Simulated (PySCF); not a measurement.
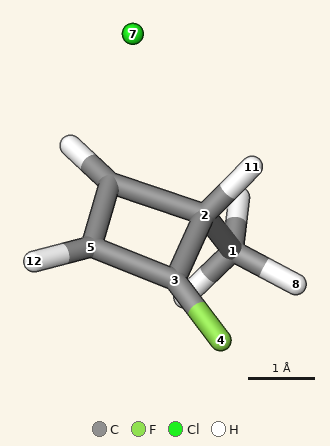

**Figure 1.** The structure as given in the input (stick view, seen at a tilt; atoms are numbered from 1 in the order of the input). Sticks are drawn by distance; a stretched bond gets none, so the picture shows separate pieces. Bond lengths as drawn: C–C 1.37 to 1.53 Å, C–F 1.37 Å and C–H 1.07 to 1.09 Å.

# EPR calculation, with input and output: C₅H₆ClF (charge −1)

System: C₅H₆ClF, charge −1, multiplicity 2.
Method: UKS B3LYP, pcH-1 on C Cl F H, non-relativistic, mean-field spin-orbit, GIAO (PySCF 2.14.0).

It belongs to a series of runs on one base structure; here: electron added.

Input file
```
{"job": {"kind": "epr", "basis": "pcH-1"}, "charge": -1, "multiplicity": 2}
C      1.627156    -0.357500    -0.378468
C      0.314643    -0.154502     0.364270
C     -0.848595    -1.026944    -0.041655
F     -1.088162    -2.360697     0.147657
C     -1.600096     0.041045    -0.464500
C     -0.595028     0.963267    -0.140425
Cl    -1.189954     2.132980     2.065456
H      2.092052    -1.298208    -0.083660
H      2.313612     0.456436    -0.151944
H      1.452558    -0.379280    -1.453684
H      0.483186    -0.107292     1.441046
H     -2.599798     0.138951    -0.850330
H     -0.365963     1.952230    -0.471491
```

The first line tells a small driver script what to run in PySCF; the rest is the geometry in Å.

Hardware: 1 CPU thread, shared host.

Run as:
```bash
OMP_NUM_THREADS=1 python <driver script> task.json out
```

Log
```
UKS, coarse grid
  cycle   1  E = -754.02503378  |g| = 5.05e-01
  cycle   2  E = -753.87614128  |g| = 7.64e-01
  cycle   3  E = -754.14599871  |g| = 1.58e-01
  cycle   4  E = -754.15768389  |g| = 6.32e-02
  cycle   5  E = -754.15964984  |g| = 1.93e-02
  cycle   6  E = -754.15985009  |g| = 8.69e-03
  cycle   7  E = -754.15992090  |g| = 2.97e-03
  cycle   8  E = -754.15993209  |g| = 2.07e-03
  cycle   9  E = -754.15993550  |g| = 4.35e-04
UKS, final grid
  cycle   1  E = -754.15985196  |g| = 5.49e-04
  cycle   2  E = -754.15985181  |g| = 8.52e-04
  cycle   3  E = -754.15985211  |g| = 9.97e-05
  cycle   4  E = -754.15985212  |g| = 4.53e-05
  cycle   5  E = -754.15985212  |g| = 1.88e-05
E = -754.15985212 Eh   <S^2> = 0.7713 (exact 0.7500)
g shifts (ppm)      1          2          3
  rmc          -218       -218       -218
  gc              6         48         43
  oz_so        -141       2925       6290
  total        -352       2755       6115
hyperfine (MHz)  atom isotope    a_iso     a_fc   dipolar eigenvalues
    0   13C       6.86       6.86     -1.15     -0.80      1.95
    1   13C     -26.93     -26.94     -2.48      0.57      1.91
    2   13C      88.93      88.95    -48.40    -46.47     94.87
    3   19F     111.08     111.06   -137.27   -111.52    248.79
    4   13C     -41.88     -41.91    -23.04     10.15     12.89
    5   13C     142.39     142.58    -50.45    -48.99     99.44
    6  35Cl      56.41      55.34    -28.66    -28.12     56.78
    7    1H       4.42       4.42     -2.15     -1.40      3.55
    8    1H       3.60       3.60     -2.05     -1.38      3.43
    9    1H      -0.57      -0.57     -3.61     -1.41      5.03
   10    1H      11.50      11.49     -5.17     -0.60      5.77
   11    1H       8.58       8.58     -3.86      0.10      3.77
   12    1H     -42.84     -42.86    -24.12     -3.78     27.90
```

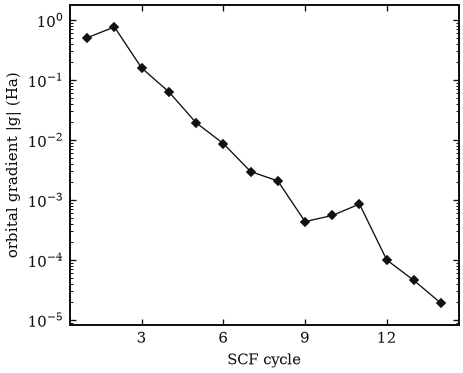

**Figure 2.** Convergence of the self-consistent field: orbital gradient |g| against the SCF cycle. All cycles printed in the log are drawn one after another.

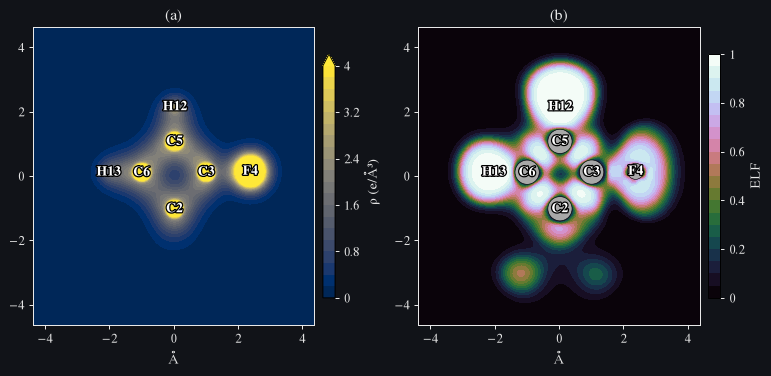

**Figure 3.** (a) electron density; (b) ELF on the plane of atoms C3, C5 and H12. Grey discs, where drawn, cover atomic cores. Atoms in the plane: C, F and H. C–C (1.51 Å): ρ at the midpoint is about 1.7 e/Å³; the ELF peaks at about 0.95 between the atoms (a shared electron pair).

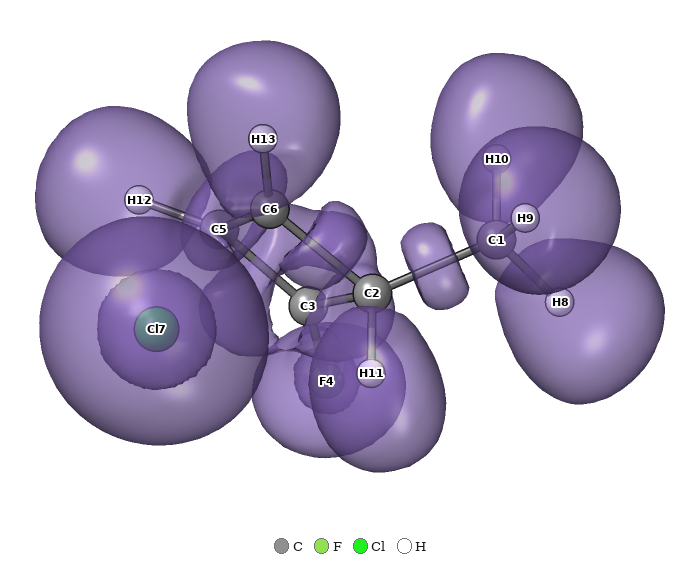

**Figure 4.** Isosurface of the electron localisation function at 0.75 (purple), seen from the side. Only the valence region is drawn (cores and ρ < 0.01 e/Å³ removed). Values along some short contacts: C6···Cl7 (2.57 Å): the ELF is only about 0.20 between them. C–F (1.37 Å): the ELF peaks at about 0.85 between the atoms (a polar covalent bond).

Results in brief

| quantity | value |
| --- | --- |
| outcome | converged |
| total energy | −754.159852 hartree |
| ⟨S²⟩ | 0.771 |
| isotropic g | 2.0052 |
| wall time | 55 s |
| peak memory | 0.9 GiB |

Hardware: one thread of Arm Neoverse V2. The machine was shared with other jobs.
